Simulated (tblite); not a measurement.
# C5H10O (3-methyl-2-butanone): levels of theory compared

We compute a comparison of 3 runs (GFN2-xTB, IPEA1-xTB, GFN1-xTB) of C5H10O (3-methyl-2-butanone). 

The calculation is run with tblite 0.8.0.

16 further runs of the same task are left out: 16 set aside as unsound or not needed.

### Step 1. Starting point

C5H10O has 16 atoms, charge 0, and is taken as a singlet. SMILES: `CC(=O)C(C)C`. The C1–H9 distance was set to 1.415 Å, away from the relaxed value.

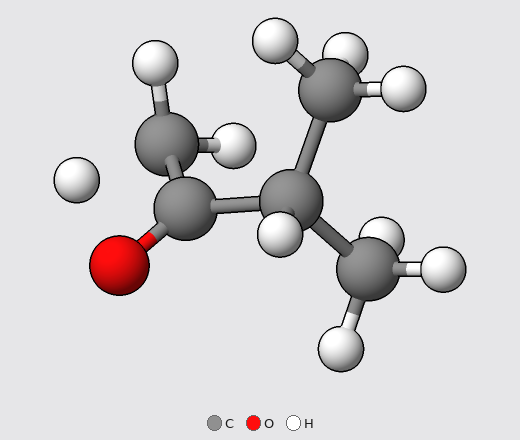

Viewed from a chosen angle; carbon grey, oxygen red, hydrogen white.

### Step 2. Energy and gradient at GFN2-xTB (run 1)

The input, run.py:

```python
"""GFN2-xTB energy and gradient with ASE"""
import json
import numpy as np
from ase import Atoms
from ase.units import Bohr
from tblite.ase import TBLite
from ase.units import kJ, mol as mol_
from ase.units import Debye

system = Atoms(["C", "C", "O", "C", "C", "C", "H", "H", "H", "H", "H", "H", "H", "H", "H", "H"], positions=Bohr * np.array([
    [-1.344026, -1.774933, 2.131175],
    [1.053073, -0.406903, 1.432411],
    [3.000360, -0.787192, 2.556930],
    [0.959210, 1.443724, -0.759521],
    [1.114224, -0.025405, -3.240863],
    [-1.349128, 3.159974, -0.698237],
    [-2.604436, -0.476710, 3.131463],
    [-2.363855, -2.435468, 0.462452],
    [-0.765793, -3.832062, 3.738011],
    [2.673059, 2.583324, -0.570983],
    [2.794342, -1.221167, -3.298802],
    [-0.545749, -1.225778, -3.513097],
    [1.202512, 1.284005, -4.834696],
    [-3.099015, 2.092883, -0.955051],
    [-1.241168, 4.545256, -2.225136],
    [-1.485056, 4.196866, 1.082131],
]))
start = system.get_positions()

system.calc = TBLite(method="GFN2-xTB", accuracy=0.1, verbosity=0)
print(f"Energy: {system.get_potential_energy() / (kJ / mol_):.6f} kJ/mol")
print(f"Dipole: {np.linalg.norm(system.get_dipole_moment()) / Debye:.4f} D")
print("Charges:", np.round(system.get_charges(), 4))
print("Forces (eV/angstrom):")
for a, F in zip(system, system.get_forces()):
    print(f"{a.symbol:<2} {F[0]:11.6f} {F[1]:11.6f} {F[2]:11.6f}")
json.dump(dict(energy=system.get_potential_energy(), forces=system.get_forces().tolist(), dipole=system.get_dipole_moment().tolist(), charges=system.get_charges().tolist(),
               symbols=system.get_chemical_symbols(), start=start.tolist(), final=system.positions.tolist()), open("results.json", "w"))
```

Started as:

```sh
python run.py
```

Log:

```text
Energy: -52055.476610 kJ/mol
Dipole: 3.5421 D
Charges: [-0.1061  0.2385 -0.3593 -0.0333 -0.0995 -0.1051  0.0711  0.0615  0.0241
  0.0583  0.0444  0.0372  0.0466  0.0405  0.044   0.0369]
Forces (eV/angstrom):
C     0.506906   -2.249929    1.704914
C    -0.026921   -0.581697    0.461907
O     0.058155    0.090113   -0.065900
C    -0.026814   -0.008646    0.104831
C    -0.075058   -0.138919   -0.296242
C    -0.331736    0.159375   -0.050812
H     0.256559   -0.350046    0.177704
H     0.249091   -0.238168    0.302096
H    -0.955162    3.257105   -2.537340
H     0.030105    0.099926   -0.074169
H    -0.107767    0.089973    0.068502
H     0.120222    0.091485    0.076739
H     0.018539   -0.050554    0.129639
H     0.160221    0.035237    0.011837
H     0.038150   -0.091990    0.088445
H     0.085509   -0.113265   -0.102150
```

Run time: 0.14 s. Hardware: 1 thread of Arm Neoverse V2, shared host.

### Step 3. Energy and forces at IPEA1-xTB (run 2)

The input, job.py:

```python
import json
import numpy as np
from ase import Atoms
from tblite.ase import TBLite
from ase.units import kJ, mol as mol_
from ase.units import Debye

molecule = Atoms(
    symbols=["C", "C", "O", "C", "C", "C", "H", "H", "H", "H", "H", "H", "H", "H", "H", "H"],
    positions=[
        [-0.711228, -0.939254, 1.127769],
        [0.557262, -0.215324, 0.757999],
        [1.587722, -0.416564, 1.353069],
        [0.507592, 0.763986, -0.401921],
        [0.589622, -0.013444, -1.714991],
        [-0.713928, 1.672186, -0.369491],
        [-1.378208, -0.252264, 1.657099],
        [-1.250898, -1.288794, 0.244719],
        [-0.405240, -2.027840, 1.978070],
        [1.414522, 1.367036, -0.302151],
        [1.478702, -0.646214, -1.745651],
        [-0.288798, -0.648654, -1.859051],
        [0.636342, 0.679466, -2.558411],
        [-1.639928, 1.107506, -0.505391],
        [-0.656798, 2.405246, -1.177491],
        [-0.785858, 2.220886, 0.572639],
    ],
)
start = molecule.get_positions()

molecule.calc = TBLite(
    method="IPEA1-xTB",
    multiplicity=1,
    accuracy=0.1,
    spin_polarization=1.0,
    verbosity=0,
)
print(f"E: {molecule.get_potential_energy() / (kJ / mol_):.6f} kJ/mol")
print(f"Dipole: {np.linalg.norm(molecule.get_dipole_moment()) / Debye:.4f} D")
for a, q in zip(molecule, molecule.get_charges()):
    print(f"{a.symbol}{a.index + 1} {q:+.4f}")
print("Forces (eV/angstrom):")
for a, F in zip(molecule, molecule.get_forces()):
    print(f"{a.symbol:<2} {F[0]:11.6f} {F[1]:11.6f} {F[2]:11.6f}")
json.dump(dict(energy=molecule.get_potential_energy(), forces=molecule.get_forces().tolist(), dipole=molecule.get_dipole_moment().tolist(), charges=molecule.get_charges().tolist(),
               symbols=molecule.get_chemical_symbols(), start=start.tolist(), final=molecule.positions.tolist()), open("results.json", "w"))
```

Started as:

```sh
python job.py
```

Log:

```text
E: -58811.847651 kJ/mol
Dipole: 3.9275 D
C1 -0.0458
C2 +0.1646
O3 -0.3087
C4 -0.0105
C5 -0.0549
C6 -0.0575
H7 +0.0432
H8 +0.0365
H9 +0.0256
H10 +0.0381
H11 +0.0283
H12 +0.0270
H13 +0.0289
H14 +0.0280
H15 +0.0288
H16 +0.0283
Forces (eV/angstrom):
C     0.928293   -3.852866    2.983062
C     0.264906   -0.586590    0.548472
O    -0.111332    0.064574   -0.128394
C     0.005680   -0.116288    0.196337
C    -0.150943   -0.083076   -0.250889
C    -0.313212    0.123153   -0.107805
H     0.272379   -0.383453    0.220199
H     0.284456   -0.310855    0.329326
H    -1.494028    5.023700   -3.944240
H     0.036324    0.165274   -0.114424
H     0.006872    0.033593    0.104275
H     0.034271    0.031544    0.093159
H     0.030172    0.024736    0.042257
H     0.070133   -0.034531    0.022468
H     0.041304   -0.005269   -0.008102
H     0.094725   -0.093647    0.014298
```

Run time: 0.14 s. Hardware: 1 thread of Arm Neoverse V2, shared host.

### Step 4. Energy and forces at GFN1-xTB (run 3)

The input, script.py:

```python
"""GFN1-xTB energy and gradient"""
import json
import numpy as np
from tblite.interface import Calculator

symbols = ["C", "C", "O", "C", "C", "C", "H", "H", "H", "H", "H", "H", "H", "H", "H", "H"]
numbers = np.array([6, 6, 8, 6, 6, 6, 1, 1, 1, 1, 1, 1, 1, 1, 1, 1])
positions = np.array([
    [-0.711228, -0.939254, 1.127769],
    [0.557262, -0.215324, 0.757999],
    [1.587722, -0.416564, 1.353069],
    [0.507592, 0.763986, -0.401921],
    [0.589622, -0.013444, -1.714991],
    [-0.713928, 1.672186, -0.369491],
    [-1.378208, -0.252264, 1.657099],
    [-1.250898, -1.288794, 0.244719],
    [-0.405240, -2.027840, 1.978070],
    [1.414522, 1.367036, -0.302151],
    [1.478702, -0.646214, -1.745651],
    [-0.288798, -0.648654, -1.859051],
    [0.636342, 0.679466, -2.558411],
    [-1.639928, 1.107506, -0.505391],
    [-0.656798, 2.405246, -1.177491],
    [-0.785858, 2.220886, 0.572639],
]) / 0.52917721

calculator = Calculator("GFN1-xTB", numbers, positions, charge=0, uhf=0)
calculator.set("verbosity", 0)
calculator.set("accuracy", 0.1)
result = calculator.singlepoint()

print(f"E(total): {result.get('energy'):.8f} Eh")
eps = np.atleast_2d(result.get("orbital-energies")) * 27.211386
occ = np.atleast_2d(result.get("orbital-occupations"))
filled = occ.sum(axis=0) if eps.shape[0] == 1 else occ[0]
homo = np.nonzero(filled > 0.5)[0].max()
print("  MO   occupation   energy/eV")
for i in range(max(0, homo - 4), min(eps.shape[1], homo + 5)):
    print(f"{i + 1:4d} {filled[i]:10.4f} {eps[0, i]:12.4f}")
mu = result.get("dipole") * 2.541746
print(f"|mu|: {np.linalg.norm(mu):.4f} D, components " + " ".join(f"{c:.4f}" for c in mu))
q = result.get("charges")
g = result.get("gradient")
print("atom     charge      dE/dx        dE/dy        dE/dz   (Eh/bohr)")
for i, s in enumerate(symbols):
    print(f"{s:<2}{i + 1:<3} {q[i]:9.4f} {g[i, 0]:12.7f} {g[i, 1]:12.7f} {g[i, 2]:12.7f}")
print(f"gradient norm {np.linalg.norm(g):.6f} Eh/bohr")
out = {k: np.asarray(result.get(k)).tolist() for k in ("energy", "gradient", "charges", "dipole", "orbital-energies", "orbital-occupations")}
out.update(symbols=symbols, positions=(positions * 0.529177210903).tolist())
json.dump(out, open("results.json", "w"))
```

Started as:

```sh
python script.py
```

Log:

```text
E(total): -20.63257436 Eh
  MO   occupation   energy/eV
  14     2.0000     -14.1616
  15     2.0000     -13.6265
  16     2.0000     -13.5773
  17     2.0000     -13.3144
  18     2.0000     -11.9067
  19     0.0000      -7.6304
  20     0.0000      -4.6160
  21     0.0000      -3.7759
  22     0.0000      -3.7264
|mu|: 4.0949 D, components -3.3605 0.8400 -2.1840
atom     charge      dE/dx        dE/dy        dE/dz   (Eh/bohr)
C 1     -0.1107   -0.0115931    0.0554793   -0.0425128
C 2      0.3986   -0.0051509    0.0099848   -0.0100043
O 3     -0.4886    0.0038566   -0.0023186    0.0038592
C 4     -0.0400   -0.0016513    0.0000759   -0.0025895
C 5     -0.0820    0.0014197    0.0030615    0.0067464
C 6     -0.0914    0.0069538   -0.0044017    0.0012840
H 7      0.0553   -0.0038735    0.0050017   -0.0032772
H 8      0.0438   -0.0035173    0.0042261   -0.0040523
H 9      0.0449    0.0200323   -0.0695550    0.0542126
H 10     0.0523   -0.0014919   -0.0027014    0.0012730
H 11     0.0463    0.0005983   -0.0010716   -0.0017966
H 12     0.0285   -0.0008539   -0.0007263   -0.0015001
H 13     0.0378   -0.0004410   -0.0001100   -0.0014464
H 14     0.0287   -0.0015204    0.0004564   -0.0003242
H 15     0.0389   -0.0009372    0.0007095   -0.0003790
H 16     0.0377   -0.0018303    0.0018893    0.0005071
gradient norm 0.117156 Eh/bohr
```

Run time: 0.12 s. Hardware: 1 thread of Arm Neoverse V2, shared host.

### Step 5. All runs side by side

| run | level | spin polarization | energy (Eh) | dipole moment (D) | largest force (eV/Å) | wall time |
| --- | --- | --- | --- | --- | --- | --- |
| 1 | GFN2-xTB | – | -19.826884 | 3.54 | 4.238 | 0.14 s |
| 2 | IPEA1-xTB | 1 | -22.400250 | 3.93 | 6.559 | 0.14 s |
| 3 | GFN1-xTB | – | -20.632574 | 4.09 | 4.650 | 0.12 s |

### Step 6. Summary of results

```
                       quantity         value
            run 3: total energy  -20.63257 Eh
           run 3: dipole moment        4.09 D
             run 3: HOMO energy     -11.91 eV
             run 3: LUMO energy      -7.63 eV
           run 3: HOMO–LUMO gap       4.28 eV
run 3: largest force on an atom    4.650 eV/Å
```

What this shows: The dipole moment (its size) runs from 3.54 D (GFN2-xTB) to 4.09 D (GFN1-xTB). Force-field and semi-empirical energies have zeros of their own, so their totals don't compare. All runs together took 0.4 s, the longest 0.14 s.
